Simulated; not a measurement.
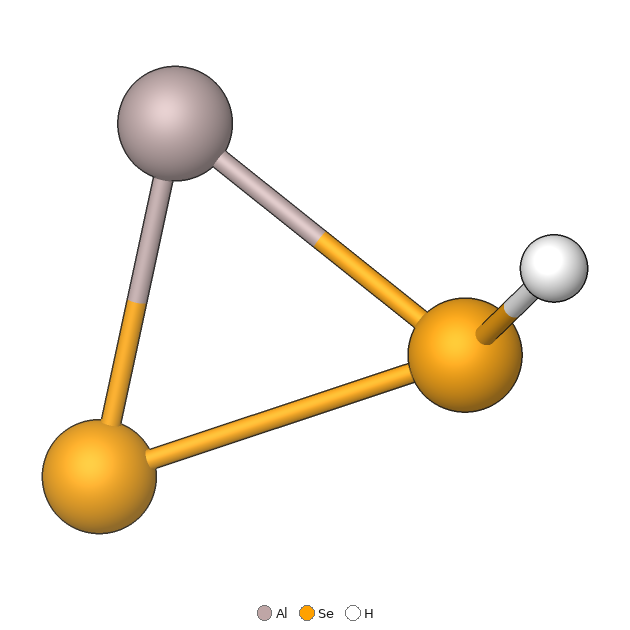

The picture shows the input geometry.

Input file:

```yaml
crystal:
  periodic: [false, false, false]
  atoms:
    - {symbol: Al, position_ang: [0.428953, -0.226506, -0.281860]}
    - {symbol: Se, position_ang: [-0.231344, 1.244835, 1.321494]}
    - {symbol: Se, position_ang: [-1.822931, -0.159930, 0.028282]}
    - {symbol: H, position_ang: [-2.113054, -1.638744, -0.066778]}
basis:
  gaussian: {orbitals: def2-SVP}
hamiltonian: {xc: pbe, dispersion: d4}
relax: {f_tol: 0.03, max_steps: 250}
```

It was started with:

```sh
dft run in.yaml --threads 2 --pin off --events-out ev --progress --plain --max-ram 4352MiB
```

Result (its end):

```
943 factors; their error is unknown
mean field -137272.19941660 eV, -5044.6602821213 hartree, gradient 9.8e-6 eV, S^2 0.000000; 1 other end points of the search recorded, 0 dependent functions left out
the calculation of the forces begins
reference -137272.19944572 eV, -5044.6602831916 hartree; 41, 41 occupied and 46, 46 virtual orbitals, 943 factors
Total energy: -137272.35168169 eV, -5044.6658777601 hartree
Atom 0 at     0.835301    -0.129373    -0.503689 Å, force    -0.007806     0.004435     0.003678 eV/Å
Atom 1 at    -0.465251     0.856307     1.359187 Å, force    -0.012277    -0.014295    -0.018149 eV/Å
Atom 2 at    -1.985558    -0.068735    -0.220809 Å, force     0.020572     0.002633     0.012584 eV/Å
Atom 3 at    -2.122868    -1.438544     0.366449 Å, force    -0.000489     0.007228     0.001887 eV/Å
Dipole moment:    -0.101458    -0.207965    -0.075548 e Å
```

Cost: the calculation behind this (4 atoms in its input) took 12 s on 2 threads of Intel Xeon Platinum 8488C. The host was shared, and the program was a development build.
